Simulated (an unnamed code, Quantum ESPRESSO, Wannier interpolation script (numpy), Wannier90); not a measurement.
# free-standing square Cr monolayer, spacing 3.072 A: anomalous Hall and Nernst conductivities from Wannier functions, part 3 of 3

Wanted: a Wannier model of free-standing square Cr monolayer, spacing 3.072 A with spin–orbit coupling, checked against the run, and its Hall response.

Quantum ESPRESSO and Wannier90; PBE, plane waves, spinors with spin–orbit coupling; Wannier interpolation.

So far. Step 2 (Self-consistent run): The run ends ferromagnetic, in the typed pattern.

## Step 9: Sums over the zone

Level of this step: Wannier interpolation of PBE plane-wave DFT on spinors with spin-orbit coupling, PseudoDojo norm-conserving fully relativistic potentials; rigid bands, intrinsic parts; majority spin along the axis (Wannier interpolation script (numpy)).

Now the model is summed over the zone. Several meshes show the convergence; the finer ones use the symmetry of the state to skip equivalent points.

A script takes Wannier90's subspace and gauge as they are, with no iterations of its own, and reads the exact spin matrices. Pairs of states closer than 0.02 eV are damped in the spin and orbital sums (the key broadening serves the optics alone). Meshes are rounded to multiples of the Wannier mesh, and the results are averaged over the point group, which imposes its zeros and equalities. The key l_leaves_out drops the listed p shells from the orbital operator. The cell holds 14.0 Å along the normal, vacuum included. Logs give S/cm of that cell; tables and results give the sheet's conductance, and components with a current or field along the normal have no meaning. The axis is that of the majority spin, which the programs print as a positive magnetization.

Contents of berry.in:

```
seed = w
model = wannier90
reduce_mesh = true
fermi_energy = -1.52325
temperature = 300
threads = 2
electrons = 6
moments = 0.000 0.000 4.407
meshes = 55 55 1  115 115 1  170 170 1
outer_window = -6.03 22.67
frozen_window = -6.03 1.48
l_leaves_out = 2  # p shells of the metals
broadening = 0.2
plane = -0.5 -0.5 -0.0  1 0 0  0 1 0
plane_points = 61
node_window = 0.2
node_mesh = 14
```

Run with:

```console
python berry.py berry.in
```

The log of the run:

```text
Wannier interpolation of Berry-phase quantities

 bands 81, functions 18, k-points 25 (5 5 1), neighbours 6
 states in the outer window: 73 to 80; frozen: 9 to 11
 subspace: Omega_I = 18.9147 A^2 [...]; least singular value of the projections 2.68e-01; [...]; share on the trial orbitals 0.9670
 total spread 31.4151 A^2
   n      centre (A)                     spread (A^2)
   1    0.0000    0.0000    7.0000     2.3440
   2    0.0000    0.0000    7.0000     2.4727
   3    0.0000    0.0000    7.0000     3.5542
   4    0.0000    0.0000    7.0000     3.2428
   5    0.0000    0.0000    7.0000     2.5711
   6    0.0000    0.0000    7.0000     2.7405
[...]
sums are averaged over 16 operations of the point group (8 with time reversal)
 Fermi level of the model for 6 electrons at 300 K: -1.7110 eV (-188 meV from the typed one)
 model ready after 1 s

 anomalous Hall conductivity at the Fermi level (S/cm)
   mesh            T = 0: yz          zx          xy    |  T: yz          zx          xy       seconds   points summed
   55   55    1          0.0         0.0       -23.1  |         0.0         0.0       -23.1       1.6      3025
  115  115    1          0.0         0.0       -22.7  |         0.0         0.0       -23.1       1.1      1950
  170  170    1          0.0         0.0       -23.1  |         0.0         0.0       -23.1       2.2      4275
 mesh 55 55 1: spin Hall z:xy x:yz y:zx      11.1       0.4       0.6; orbital      91.6     -85.3      -1.9; Nernst   0.000   0.000  -0.035
 mesh 115 115 1: spin Hall z:xy x:yz y:zx      11.1       0.4       0.6; orbital      91.6     -85.3      -1.9; Nernst   0.000   0.000  -0.036
 mesh 170 170 1: spin Hall z:xy x:yz y:zx      11.1       0.4       0.6; orbital      91.6     -85.3      -1.9; Nernst   0.000   0.000  -0.036
 largest part removed by the averaging on the shifted mesh 55 55 1 (noise of model and mesh): ahc 0, shc 0, ohc 0

 at the Fermi level, T = 300 K: states below 6.000, density of states 0.766 /eV a cell
 anomalous Nernst conductivity yz zx xy (A/(m K)):     0.000     0.000    -0.036
 plasma energies xx yy zz (eV):    3.107    3.107    0.000
 spin moment of the model (muB):    0.000    0.000    5.054
 orbital moment about the atoms (muB):   0.0000   0.0000  -0.0149
 spin Hall conductivity ((hbar/e) S/cm); rows current, columns field
   x         0.0        0.0        0.0
             0.0        0.0        0.4
             0.0       -0.6        0.0
   y         0.0        0.0       -0.4
             0.0        0.0        0.0
             0.6        0.0        0.0
   z         0.0       11.1        0.0
           -11.1        0.0        0.0
             0.0        0.0        0.0
 orbital (atom-centred) Hall conductivity ((hbar/e) S/cm); rows current, columns field
   x         0.0        0.0        0.0
             0.0        0.0      -85.3
             0.0        1.9        0.0
   y         0.0        0.0       85.3
             0.0        0.0        0.0
            -1.9        0.0        0.0
   z         0.0       91.6        0.0
           -91.6        0.0        0.0
             0.0        0.0        0.0
[...]
curvature map on 61 x 61 points: largest |Omega| x y z (A^2)        0.0        0.0        2.4

 touching points of neighbouring bands within 0.2 eV: 0 found (0 s; the search isn't exhaustive)
    k (fractional)              lower band  E-EF (eV)  Chern number

 done after 7 s
```

The job ended after 8.1 s (2 threads of Arm Neoverse N1, shared host; peak memory 0.13 GiB; 13 s of CPU time).

Counting electrons on the dense mesh moves the Fermi energy by -188 meV from the typed one; the mesh and smearing of the self-consistent run and the miss of the model all enter. All sums of the script use the moved value.

The model follows the run's bands within 1.5 eV of the Fermi energy to 26 meV r.m.s. and 190 meV at worst, inside the 50 and 400 meV that were set as limits.

On the meshes from coarse to fine the Hall conductance at 300 K reads -0.084, -0.083 and -0.083 e²/h. The value is small.

On the meshes from coarse to fine the spin Hall component z:xy at 300 K reads 0.040, 0.040 and 0.040 (hbar/e) e²/h. The value is small.

T = 300 K, mesh [170, 170, 1]. Table of anomalous Hall conductivity, xy by shift of the Fermi energy, zero at the neutral filling:

```csv
shift of the Fermi energy (eV),"anomalous Hall conductivity, xy (e²/h)"
-1.50,0.267
-1.25,0.723
-1.00,0.414
-0.75,0.018
-0.50,-0.787
-0.25,-0.426
0.00,-0.0830
0.25,-0.052
0.50,-0.042
0.75,-0.039
1.00,-0.036
1.25,-0.042
1.50,-0.269
```

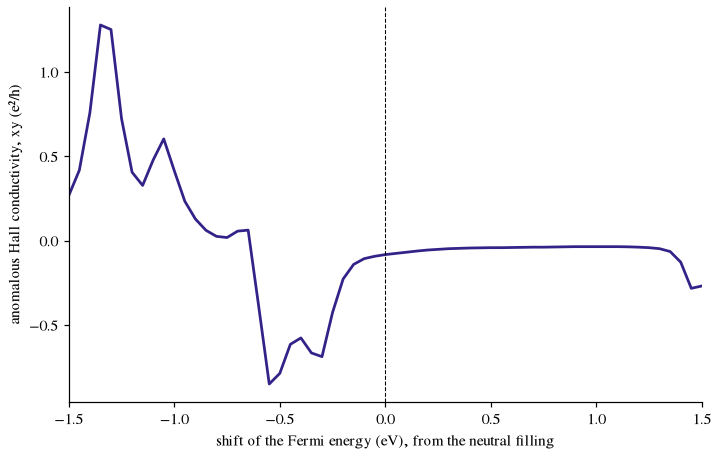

Anomalous Hall conductivity, xy against shift of the Fermi energy.

Bands and moments of 0 K. Anomalous Nernst conductivity, xy against T:

```csv
T (K),"anomalous Nernst conductivity, xy (nA/K)"
50,-0.007
100,-0.015
150,-0.024
200,-0.031
300,-0.05
400,-0.081
500,-0.13
```

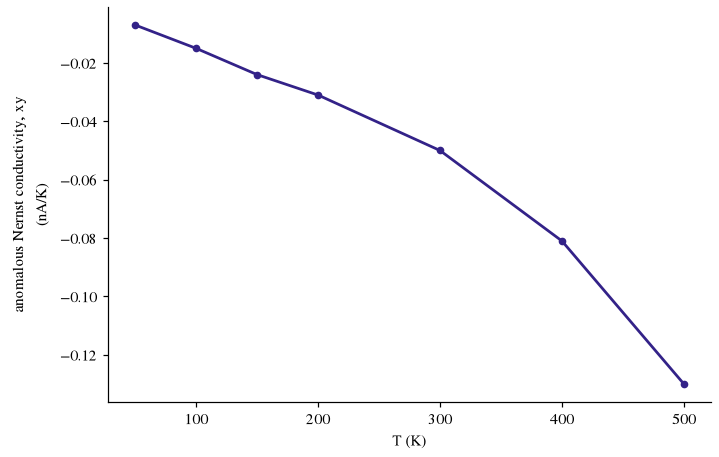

Anomalous Nernst conductivity, xy against T.

T = 300 K, mesh [170, 170, 1]. Table of spin Hall conductivity, z:xy by shift of the Fermi energy, zero at the neutral filling:

```csv
shift of the Fermi energy (eV),"spin Hall conductivity, z:xy ((hbar/e) e²/h)"
-1.50,-0.132
-1.25,-0.351
-1.00,-0.19
-0.75,-0.004
-0.50,0.424
-0.25,0.154
0.00,0.0400
0.25,0.024
0.50,0.018
0.75,0.015
1.00,0.01
1.25,0.003
1.50,-0.074
```

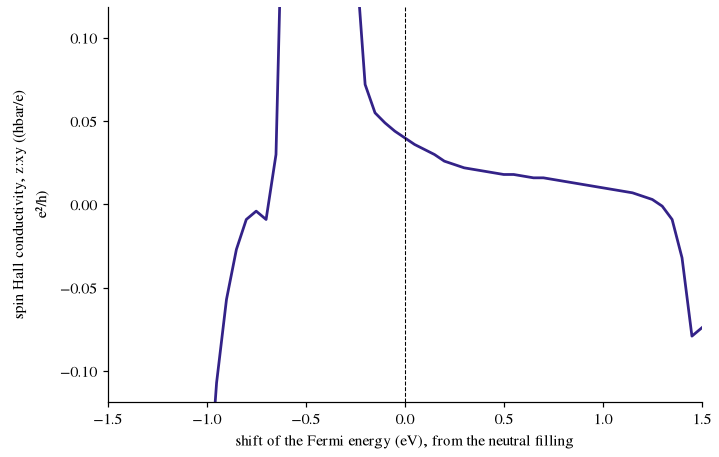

Spin Hall conductivity, z:xy against shift of the Fermi energy.

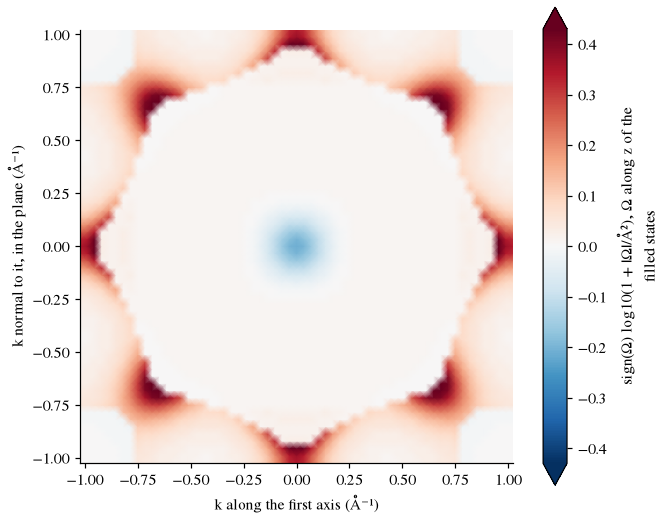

Sign(Ω) log10(1 + |Ω|/Å²), Ω along z of the filled states over k along [1.0, 0.0, 0.0] and k along [0.0, 1.0, 0.0].

## Step 10: What came out

| Item | Value |
| --- | --- |
| state | ferromagnetic |
| anomalous Hall conductivity at 300 K, σ_xy | -0.083 e²/h |
| anomalous Nernst conductivity at 300 K, α_xy | -0.05 nA/K |
| spin Hall conductivity z:xy (spin:current,field) at 300 K | 0.04 (hbar/e) e²/h |
| Wannier functions | 18, miss along the path 26 meV r.m.s. near the Fermi energy |

What this shows: At 300 K the intrinsic Hall conductivity of the sheet is -0.083 e²/h. The spin Hall conductivity z:xy is 0.04 (hbar/e) e²/h. A shift of the Fermi energy by ±0.1 eV moves the largest component between -0.107 and -0.069 e²/h. The curvature on the map reaches about 2.4 Å². In the results only the spin Hall component with the spin along the moments is given; where spin–orbit splittings are small, it also hangs on the damping of close pairs (0.02 eV here). Only the intrinsic part is computed; wherever there are carriers, scattering adds side-jump and skew parts of either sign. The typed magnetic state was kept; it was not shown to be the lowest, and a real sample may order otherwise. The atoms were not relaxed.

[Logs and program files are shortened in this print: banners, set-up blocks, solver, clock and traceback lines can be left out without a mark of their own.]

[Logs are printed without paths, hosts, clocks, repeated set-up lines and the standing remarks that a program may print on its own settings, such as how far it seeks lower states.]

[Hosts, paths, dates, database ids (printed as entryN), source tags and the programs' standing remarks are cut or masked in the printed files.]

[Where a cell is said to come from a database of computed structures, the database is the Materials Project.]

[Lattice constants of own cells that a recipe calls measured were typed without a cited source.]

[This study's Quantum ESPRESSO runs used version 7.5.]
